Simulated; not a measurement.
**Geometry relaxation, with input and output: C2H10FNSi**

The run: geometry relaxation of C2H10FNSi. Method and program: RKS PBE-D4/def2-SVP.

The input holds or restrains some coordinates. It belongs to a series of runs on one base structure; here: pulled along the bonds that form and break, towards end A. Figures and captions count atoms from 1; the log counts them from 0 in places.

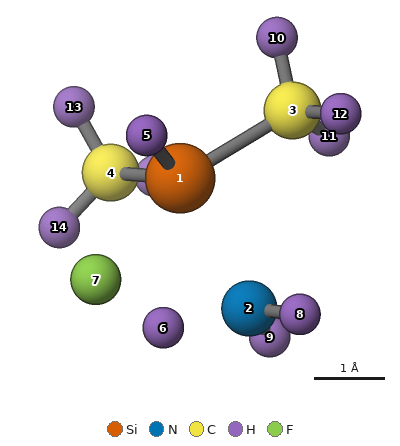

**Figure 1.** The input geometry (ball-and-stick view, seen at a tilt; atoms are numbered from 1 in the order of the input).

The input
```yaml
crystal:
  periodic: [false, false, false]
  atoms:
    - { symbol: Si, position_ang: [0.4205, 0.4396, 0.1229] }
    - { symbol: "N", position_ang: [0.6812, -1.6658, 0.1072] }
    - { symbol: C, position_ang: [-0.1077, 0.4994, -1.7232] }
    - { symbol: C, position_ang: [-1.1564, 0.8215, 1.1037] }
    - { symbol: H, position_ang: [1.5802, 1.3256, 0.1574] }
    - { symbol: H, position_ang: [1.1671, -1.2866, 1.2911] }
    - { symbol: F, position_ang: [1.2868, -0.2052, 1.8116] }
    - { symbol: H, position_ang: [1.3537, -2.0142, -0.5543] }
    - { symbol: H, position_ang: [-0.1406, -2.244, 0.1105] }
    - { symbol: H, position_ang: [-0.4031, 1.5078, -1.9976] }
    - { symbol: H, position_ang: [-0.9458, -0.1519, -1.9465] }
    - { symbol: H, position_ang: [0.7057, 0.2155, -2.3838] }
    - { symbol: H, position_ang: [-1.3004, 1.8956, 1.1353] }
    - { symbol: H, position_ang: [-1.1034, 0.4696, 2.1265] }
    - { symbol: H, position_ang: [-2.038, 0.3931, 0.6393] }
basis:
  gaussian: { orbitals: def2-SVP }
hamiltonian:
  xc: pbe
  dispersion: d4
relax:
  f_tol: 0.15
  max_steps: 25
  restrain:
    - { distance: [0, 6], at: 2.98, k: 30.0 }
    - { distance: [5, 1], at: 2.32, k: 30.0 }
    - { distance: [0, 1], at: 1.82, k: 30.0 }
    - { distance: [5, 6], at: 0.88, k: 30.0 }
```

Run on 4 threads of Arm Neoverse N1, 16 GiB of memory available, shared host.

Command:
```bash
dft run input.yaml --threads 4 --pin off --max-ram 5120MiB --backend cpu --events-out ev --progress --plain --runs-dir out
```

Log
```
The last accepted step is kept in [file] (removed where the run ends without a failure and the disk answers)
Engine: dft, aarch64-unknown-linux-gnu
Functional definition: PBE
  parameter kappa = 0.804
  parameter beta = 0.06672455060314922
  exchange = pbe_x(kappa = kappa, mu = beta*pi^2/3)
  correlation = pbe_c(beta = beta)
1412 factors; their error is unknown
mean field evaluation 1: about -14284.7551 eV, gradient 9.0e1 eV
mean field evaluation 2: about -14256.4488 eV, gradient 1.3e2 eV
mean field evaluation 4: about -14302.7576 eV, gradient 1.2e1 eV
mean field evaluation 8: about -14303.0285 eV, gradient 2.3e-1 eV
mean field evaluation 16: about -14302.9524 eV, gradient 5.2e-4 eV
mean field -14302.95244075 eV, -525.6238073082 hartree, gradient 4.1e-5 eV, S^2 0.000000; 0 other end points of the search recorded, 0 dependent functions left out
the calculation of the forces begins
reference -14302.95247831 eV, -525.6238086885 hartree; 26, 26 occupied and 98, 98 virtual orbitals, 1412 factors
relax step   1: F+E_penalty+E_count = -14303.24200085 eV  Δ(F+E_penalty+E_count) = +0.000e0 eV  max|allowed force component| = 2.366e0 eV/Å  E_restraint = 31.79477296 eV  max|allowed force component, restraints' pulls added| = 2.900e1 eV/Å  Δτ_max = 0.0000 Å  (29 SCF iters, accepted)
  distance Si 0 - F 6 = 2.0045 Å
  distance H 5 - N 1 = 1.3347 Å
  distance Si 0 - N 1 = 2.1215 Å
  distance H 5 - F 6 = 1.2061 Å
these checks for a lower state are left out or cut short: starts, cluster_reference, orbital_swaps, neighbouring_geometries, increment
1412 factors; their error is unknown
mean field -14302.87142226 eV, -525.6208299336 hartree, gradient 2.6e-5 eV, S^2 0.000000; 0 other end points of the search recorded, 0 dependent functions left out
[... from here on the field's lines of each further geometry are left out, up to the last ...]
relax step   2: F+E_penalty+E_count = -14303.16094721 eV  Δ(F+E_penalty+E_count) = +8.105e-2 eV  max|allowed force component| = 2.360e0 eV/Å  E_restraint = 14.84694931 eV  max|allowed force component, restraints' pulls added| = 2.066e1 eV/Å  Δτ_max = 0.1948 Å  (35 SCF iters, accepted)
relax step   3: F+E_penalty+E_count = -14302.95139502 eV  Δ(F+E_penalty+E_count) = +2.096e-1 eV  max|allowed force component| = 3.820e0 eV/Å  E_restraint = 4.36034881 eV  max|allowed force component, restraints' pulls added| = 1.034e1 eV/Å  Δτ_max = 0.1948 Å  (34 SCF iters, accepted)
relax step   4: F+E_penalty+E_count = -14303.02181403 eV  Δ(F+E_penalty+E_count) = -7.042e-2 eV  max|allowed force component| = 3.522e0 eV/Å  E_restraint = 0.54323110 eV  max|allowed force component, restraints' pulls added| = 4.974e0 eV/Å  Δτ_max = 0.1949 Å  (28 SCF iters, accepted)
relax step   5: F+E_penalty+E_count = -14303.68874324 eV  Δ(F+E_penalty+E_count) = -6.669e-1 eV  max|allowed force component| = 1.245e0 eV/Å  E_restraint = 0.03216146 eV  max|allowed force component, restraints' pulls added| = 1.198e0 eV/Å  Δτ_max = 0.1902 Å  (28 SCF iters, accepted)
relax step   6: F+E_penalty+E_count = -14303.89235020 eV  Δ(F+E_penalty+E_count) = -2.036e-1 eV  max|allowed force component| = 1.258e0 eV/Å  E_restraint = 0.03871569 eV  max|allowed force component, restraints' pulls added| = 3.978e-1 eV/Å  Δτ_max = 0.1999 Å  (28 SCF iters, accepted)
relax step   7: F+E_penalty+E_count = -14303.92985862 eV  Δ(F+E_penalty+E_count) = -3.751e-2 eV  max|allowed force component| = 1.177e0 eV/Å  E_restraint = 0.14293158 eV  max|allowed force component, restraints' pulls added| = 3.353e0 eV/Å  Δτ_max = 0.1926 Å  (33 SCF iters, rejected (line search))
relax step   8: F+E_penalty+E_count = -14303.95316956 eV  Δ(F+E_penalty+E_count) = -6.082e-2 eV  max|allowed force component| = 1.172e0 eV/Å  E_restraint = 0.03663395 eV  max|allowed force component, restraints' pulls added| = 2.522e-1 eV/Å  Δτ_max = 0.0962 Å  (27 SCF iters, accepted)
the calculation of the forces begins
reference -14303.69424405 eV, -525.6510680768 hartree; 26, 26 occupied and 98, 98 virtual orbitals, 1412 factors
relax step   9: F+E_penalty+E_count = -14303.97466862 eV  Δ(F+E_penalty+E_count) = -2.150e-2 eV  max|allowed force component| = 1.160e0 eV/Å  E_restraint = 0.03536703 eV  max|allowed force component, restraints' pulls added| = 1.105e-1 eV/Å  Δτ_max = 0.0974 Å  (28 SCF iters, accepted)
  distance Si 0 - F 6 = 2.9918 Å
  distance H 5 - N 1 = 2.3022 Å
  distance Si 0 - N 1 = 1.8035 Å
  distance H 5 - F 6 = 0.9204 Å
1412 factors; their error is unknown
mean field evaluation 96: about -14303.6942 eV, gradient 8.0e-4 eV
```

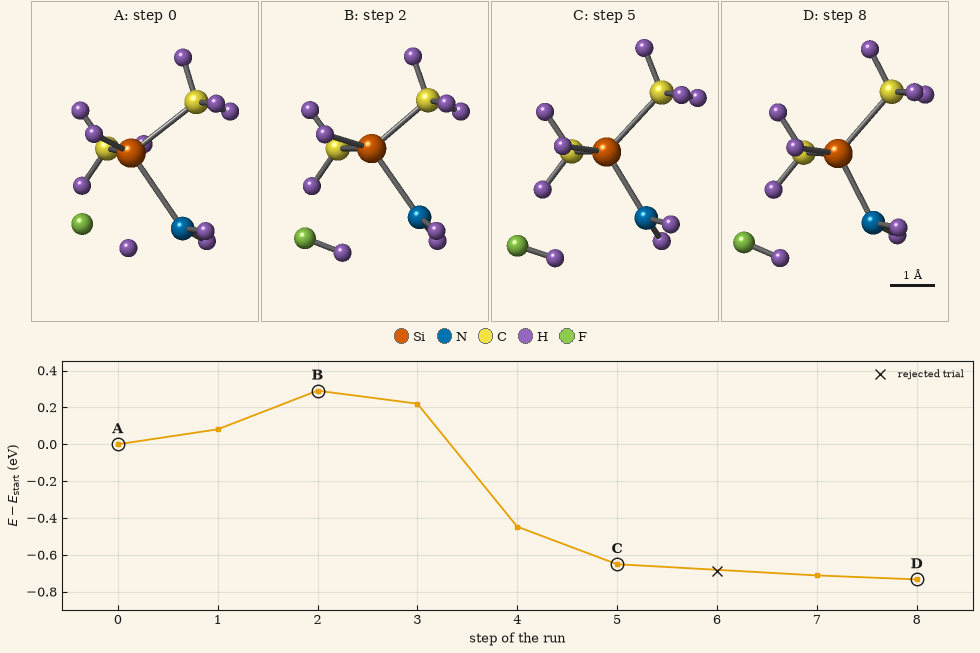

**Figure 2.** Frames of the restrained relaxation (ball-and-stick view, seen at a tilt) above the curves, on which the letters mark them (the first geometry is step 0 here and step 1 in the log).

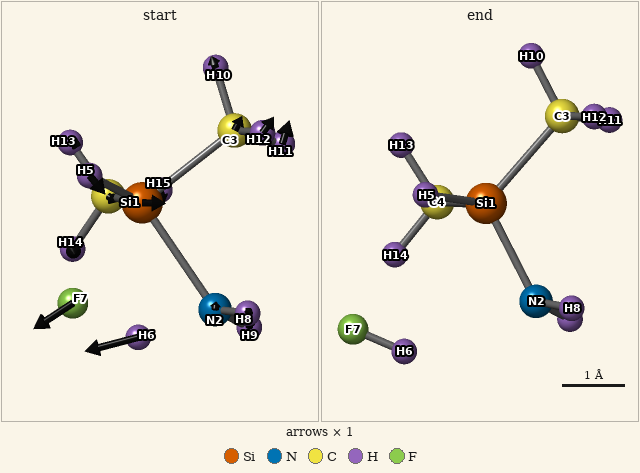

**Figure 3.** Before (left) and after (right) the restrained relaxation, at one scale (ball-and-stick view, seen at a tilt). The black arrows give the displacements, at true length. After 8 geometry steps the energy has fallen by 0.733 eV. The largest force component goes from 2.4 to 1.2 eV/Å. The line search rejected the trial step at point 6 (counted from 0) and went back. H6 moves most after the best rigid fit: 0.91 Å. By element the largest moves are H 0.91 Å, F 0.79 Å, Si 0.39 Å, C 0.27 Å, N 0.14 Å. Among the contacts that change: Si1–N2 2.122 → 1.804 Å, H6–F7 1.206 → 0.920 Å, Si1–H5 1.460 → 1.501 Å, Si1–C3 1.921 → 1.896 Å. New bonds form: H6–F7 (1.21 → 0.92 Å). Among the angles that change: N2–Si1–C3 93.3° → 111.4°, N2–Si1–H5 120.3° → 107.7°, C4–Si1–H5 121.8° → 113.2°. (Atoms are counted from 1 in the order of the input.)

```
mean field -14303.69420597 eV, -525.6510666774 hartree, gradient 1.3e-5 eV, S^2 0.000000; 1 other end points of the search recorded, 0 dependent functions left out
the calculation of the forces begins
reference -14303.69424405 eV, -525.6510680768 hartree; 26, 26 occupied and 98, 98 virtual orbitals, 1412 factors
Total energy: -14303.97470671 eV, -525.6613748891 hartree
Atom 0 at     0.306109     0.198829    -0.165042 Å, force    -0.117178    -0.389382    -0.266908 eV/Å
Atom 1 at     0.603453    -1.569576     0.027419 Å, force     0.210395     0.599660     0.403952 eV/Å
Atom 2 at    -0.203262     0.624161    -1.940823 Å, force     0.034472    -0.004628    -0.023594 eV/Å
Atom 3 at    -1.081828     0.661155     1.019291 Å, force     0.024178     0.008275     0.016802 eV/Å
Atom 4 at     1.594010     0.912968     0.126687 Å, force     0.027205    -0.041670     0.000957 eV/Å
Atom 5 at     1.384282    -0.963683     2.106654 Å, force    -0.210780    -1.160113    -1.087658 eV/Å
Atom 6 at     1.409373    -0.180739     2.589839 Å, force     0.171027     0.972814     0.925826 eV/Å
Atom 7 at     1.259596    -1.990201    -0.641913 Å, force    -0.022451     0.030627     0.057274 eV/Å
Atom 8 at    -0.246329    -2.141652     0.043600 Å, force    -0.056960    -0.033209     0.001153 eV/Å
Atom 9 at    -0.366586     1.715402    -2.062523 Å, force    -0.013466     0.013385     0.000212 eV/Å
Atom 10 at    -1.143683     0.105103    -2.219757 Å, force    -0.020790     0.012453    -0.008785 eV/Å
Atom 11 at     0.576486     0.323561    -2.672473 Å, force    -0.007604     0.007192     0.022220 eV/Å
Atom 12 at    -1.246733     1.757752     1.002374 Å, force    -0.018801     0.007992    -0.012535 eV/Å
Atom 13 at    -0.809341     0.374688     2.052845 Å, force     0.011241    -0.010998    -0.024996 eV/Å
Atom 14 at    -2.035747     0.172232     0.733922 Å, force    -0.010488    -0.012398    -0.003921 eV/Å
Dipole moment:    -0.188874    -0.363590    -0.393329 e Å
```

Trajectory as extended XYZ (Å, eV, eV/Å), 9 frames, from step=1 to step=9
```
15
Properties=species:S:1:pos:R:3:forces:R:3 step=1 energy=-14303.24200
Si    0.4205    0.4396    0.1229   -0.8717  -2.1054  -0.2134
N     0.6812   -1.6658    0.1072    0.7997   2.3662   2.1404
C    -0.1077    0.4994   -1.7232    0.2646   0.0593   0.8822
C    -1.1564    0.8215    1.1037    0.7077  -0.2023  -0.4204
H     1.5802    1.3256    0.1574    0.5780   0.6092  -0.1069
H     1.1671   -1.2866    1.2911   -0.6501  -0.0968  -1.4397
F     1.2868   -0.2052    1.8116    0.2406  -0.2476   0.4466
H     1.3537   -2.0142   -0.5543    0.5478  -0.3557  -0.6797
H    -0.1406   -2.2440    0.1105   -0.8434  -0.4624  -0.1182
H    -0.4031    1.5078   -1.9976   -0.2005   0.8572  -0.2132
H    -0.9458   -0.1519   -1.9465   -0.6773  -0.5542  -0.0731
H     0.7057    0.2155   -2.3838    0.6813  -0.1954  -0.4857
H    -1.3004    1.8956    1.1353   -0.1368   0.9098   0.0027
H    -1.1034    0.4696    2.1265    0.1814  -0.2589   0.7486
H    -2.0380    0.3931    0.6393   -0.6212  -0.3228  -0.4702
15
Properties=species:S:1:pos:R:3:forces:R:3 step=2 energy=-14303.16095
Si    0.3633    0.4127    0.0073    0.1426  -2.1528   1.0586
N     0.6183   -1.6094   -0.0172    0.7291   2.3603   1.9903
C    -0.1148    0.5007   -1.7452   -0.3122   0.5321  -0.5908
C    -1.1521    0.8190    1.0959    0.6251  -0.2296  -0.3851
H     1.5719    1.3212    0.1514   -0.1613  -0.3250   0.0008
H     1.2313   -1.2143    1.4534   -0.2639   1.2319  -0.3018
F     1.3692   -0.2878    1.9676    0.0671  -1.3840  -0.0942
H     1.3573   -2.0225   -0.5711    0.2674  -0.1225  -0.5240
H    -0.1535   -2.2530    0.1003   -0.5706  -0.1409  -0.1397
H    -0.4059    1.5179   -2.0015   -0.2106   0.7279  -0.3837
H    -0.9543   -0.1580   -1.9500   -0.5645  -0.4435  -0.1838
H     0.7129    0.2135   -2.3910    0.5121  -0.1665  -0.4305
H    -1.3006    1.9020    1.1345   -0.0191   0.5648  -0.0594
H    -1.0989    0.4669    2.1298    0.2797  -0.2144   0.3416
H    -2.0443    0.3911    0.6359   -0.5208  -0.2378  -0.2982
15
Properties=species:S:1:pos:R:3:forces:R:3 step=3 energy=-14302.95140
Si    0.3059    0.3788   -0.1094    1.3818  -1.9137   3.8204
N     0.5537   -1.5514   -0.1459    0.4366   1.3436   1.2745
C    -0.1260    0.5097   -1.7744   -0.9528   0.8326  -2.7296
C    -1.1448    0.8150    1.0883    0.4189  -0.2402  -0.6169
H     1.5611    1.3053    0.1524   -0.7175  -0.8927  -0.1449
H     1.3022   -1.1539    1.6244   -0.4884  -1.1908  -1.3312
F     1.4429   -0.3710    2.1049    0.4814   1.0900   1.3814
H     1.3598   -2.0204   -0.5755   -0.1476   0.2988  -0.0918
H    -0.1589   -2.2506    0.1006   -0.0042   0.4204  -0.0283
H    -0.4101    1.5300   -2.0104   -0.2620   0.7997  -0.5685
H    -0.9618   -0.1624   -1.9552   -0.5103  -0.3410  -0.3593
H     0.7180    0.2120   -2.3975    0.3521  -0.1302  -0.4331
H    -1.2991    1.9059    1.1329    0.0757   0.2694  -0.1177
H    -1.0935    0.4641    2.1308    0.3794  -0.2082   0.0515
H    -2.0497    0.3889    0.6341   -0.4430  -0.1375  -0.1066
15
Properties=species:S:1:pos:R:3:forces:R:3 step=4 energy=-14303.02181
Si    0.2775    0.3363   -0.1560    1.3548  -0.9937   3.5221
N     0.5026   -1.5060   -0.2441    0.5288   0.0545   1.2495
C    -0.1478    0.5294   -1.8290   -0.7860   0.7604  -2.1928
C    -1.1396    0.8070    1.0730    0.1564  -0.2559  -0.5105
H     1.5343    1.2658    0.1485   -0.7057  -0.9980  -0.1509
H     1.3603   -1.1421    1.7550   -0.6225  -1.8312  -1.7581
F     1.5272   -0.4193    2.2739    0.5488   1.7335   1.6814
H     1.3521   -1.9999   -0.5713   -0.3384   0.5557   0.0377
H    -0.1539   -2.2270    0.1071    0.1656   0.6768  -0.0078
H    -0.4218    1.5585   -2.0396   -0.2619   0.7006  -0.6361
H    -0.9776   -0.1649   -1.9804   -0.4091  -0.1505  -0.5012
H     0.7197    0.2128   -2.4187    0.1422  -0.0371  -0.4315
H    -1.2927    1.9055    1.1251    0.1640   0.0155  -0.1756
H    -1.0784    0.4576    2.1225    0.3722  -0.1689  -0.1400
H    -2.0620    0.3862    0.6340   -0.3092  -0.0617   0.0137
15
Properties=species:S:1:pos:R:3:forces:R:3 step=5 energy=-14303.68874
Si    0.2637    0.2905   -0.1642    0.2198  -0.7701   0.9204
N     0.5169   -1.4981   -0.1699    0.4583   0.0078   0.8957
C    -0.1934    0.6108   -1.9045   -0.1537   0.1185  -0.4906
C    -1.1462    0.7532    1.0250   -0.0101  -0.0764  -0.0269
H     1.5240    1.0765    0.1631   -0.1348  -0.3105  -0.0073
H     1.4270   -1.1407    1.9110   -0.3958  -1.0593  -1.2447
F     1.5641   -0.4023    2.4382    0.2721   1.0291   1.0871
H     1.3425   -1.9798   -0.5571   -0.2916   0.3901   0.0114
H    -0.1328   -2.1998    0.2109    0.0388   0.4321  -0.0919
H    -0.4467    1.6587   -2.1224   -0.0969   0.1969  -0.2524
H    -1.0368   -0.0726   -2.1096   -0.1811   0.1010  -0.2889
H     0.6686    0.2802   -2.5113    0.0106   0.0882  -0.2919
H    -1.2414    1.8624    1.0717    0.0453  -0.1219  -0.0753
H    -0.9921    0.4024    2.0693    0.1274  -0.0355  -0.2059
H    -2.1177    0.3586    0.6502    0.0918   0.0100   0.0613
15
Properties=species:S:1:pos:R:3:forces:R:3 step=6 energy=-14303.89235
Si    0.2756    0.2482   -0.1464    0.0015  -0.4375  -0.4314
N     0.5682   -1.5206   -0.0871    0.3856   0.4790   0.8005
C    -0.1841    0.6105   -1.9394   -0.1200   0.2056  -0.2173
C    -1.1125    0.7093    1.0507    0.1025  -0.1852   0.0076
H     1.5688    0.9739    0.1619   -0.1706  -0.1052  -0.0223
H     1.3335   -1.0302    2.0302   -0.2419  -1.1765  -1.2575
F     1.4571   -0.2850    2.5522    0.2231   1.0300   1.0596
H     1.2412   -1.9599   -0.7284   -0.2219   0.1166   0.1580
H    -0.1565   -2.1755    0.2090   -0.0979   0.0068  -0.1328
H    -0.4102    1.6774   -2.1538    0.0330  -0.0206   0.0297
H    -1.0636    0.0069   -2.2508   -0.0159   0.0351   0.0740
H     0.6523    0.3084   -2.6041    0.0413   0.0413  -0.0058
H    -1.2697    1.8075    1.0634    0.0608  -0.0133  -0.0205
H    -0.8215    0.3906    2.0730   -0.0516   0.0476  -0.0520
H    -2.0787    0.2385    0.7697    0.0721  -0.0237   0.0103
15
Properties=species:S:1:pos:R:3:forces:R:3 step=7 energy=-14303.92986 accepted=F
Si    0.2742    0.2253   -0.1645   -0.1822  -0.4366  -0.2801
N     0.5750   -1.5415    0.0100    0.1416   0.2626   0.4256
C    -0.1869    0.6346   -1.9659   -0.0941  -0.0268  -0.1216
C    -1.0986    0.6777    1.0397   -0.0074  -0.0197   0.0361
H     1.5597    0.9361    0.1499    0.0334  -0.0141  -0.0193
H     1.5245   -1.0211    2.0531   -0.6077   1.0543   0.3054
F     1.3343   -0.2404    2.6025    0.5158  -1.1774  -0.4647
H     1.2036   -1.9740   -0.6809   -0.1733   0.0252   0.1109
H    -0.2372   -2.1593    0.1773    0.2862   0.3025  -0.1427
H    -0.3931    1.7133   -2.1537    0.0502  -0.0924   0.1385
H    -1.0879    0.0654   -2.2938    0.0906   0.0631   0.0928
H     0.6407    0.3437   -2.6505   -0.0214   0.0164   0.0512
H    -1.2685    1.7734    1.0290   -0.0305   0.0091  -0.0014
H    -0.7809    0.3863    2.0628   -0.0575   0.0144  -0.1327
H    -2.0592    0.1804    0.7852    0.0564   0.0194   0.0022
15
Properties=species:S:1:pos:R:3:forces:R:3 step=8 energy=-14303.95317
Si    0.2797    0.2291   -0.1556    0.0333  -0.4022  -0.2987
N     0.5958   -1.5376   -0.0226    0.1786   0.4669   0.6306
C    -0.1890    0.6112   -1.9475   -0.0614   0.1168  -0.0892
C    -1.1010    0.6872    1.0433    0.0348  -0.0975  -0.0373
H     1.5667    0.9529    0.1534   -0.0808  -0.0625  -0.0353
H     1.3900   -1.0077    2.0729   -0.1842  -1.1431  -1.1720
F     1.4202   -0.2355    2.5716    0.1484   0.9903   0.9886
H     1.2234   -1.9604   -0.7179   -0.1116   0.0557   0.1008
H    -0.2114   -2.1502    0.1342    0.0120   0.0549  -0.1026
H    -0.3859    1.6892   -2.1307    0.0053  -0.0153   0.0299
H    -1.0927    0.0424   -2.2528   -0.0072   0.0223   0.0211
H     0.6349    0.3082   -2.6270    0.0114   0.0095  -0.0116
H    -1.2599    1.7849    1.0475    0.0162  -0.0009  -0.0132
H    -0.8076    0.3779    2.0654   -0.0197   0.0155  -0.0202
H    -2.0634    0.2084    0.7659    0.0251  -0.0104   0.0093
15
Properties=species:S:1:pos:R:3:forces:R:3 step=9 energy=-14303.97467
Si    0.3061    0.1988   -0.1650   -0.1172  -0.3894  -0.2669
N     0.6035   -1.5696    0.0274    0.2104   0.5997   0.4040
C    -0.2033    0.6242   -1.9408    0.0345  -0.0046  -0.0236
C    -1.0818    0.6612    1.0193    0.0242   0.0083   0.0168
H     1.5940    0.9130    0.1267    0.0272  -0.0417   0.0010
H     1.3843   -0.9637    2.1067   -0.2108  -1.1601  -1.0877
F     1.4094   -0.1807    2.5898    0.1710   0.9728   0.9258
H     1.2596   -1.9902   -0.6419   -0.0225   0.0306   0.0573
H    -0.2463   -2.1417    0.0436   -0.0570  -0.0332   0.0012
H    -0.3666    1.7154   -2.0625   -0.0135   0.0134   0.0002
H    -1.1437    0.1051   -2.2198   -0.0208   0.0125  -0.0088
H     0.5765    0.3236   -2.6725   -0.0076   0.0072   0.0222
H    -1.2467    1.7578    1.0024   -0.0188   0.0080  -0.0125
H    -0.8093    0.3747    2.0528    0.0112  -0.0110  -0.0250
H    -2.0357    0.1722    0.7339   -0.0105  -0.0124  -0.0039
```

Key numbers

- outcome: converged under the restraints of the input
- total energy: −14303.9747 eV
- mean-field energy: −14303.6942 eV
- largest force (length of the vector) at the end, held atoms and coordinates included: 1.604 eV/Å
- wall time: 24 s (CPU time 89 s)
- peak memory: 0.17 GiB
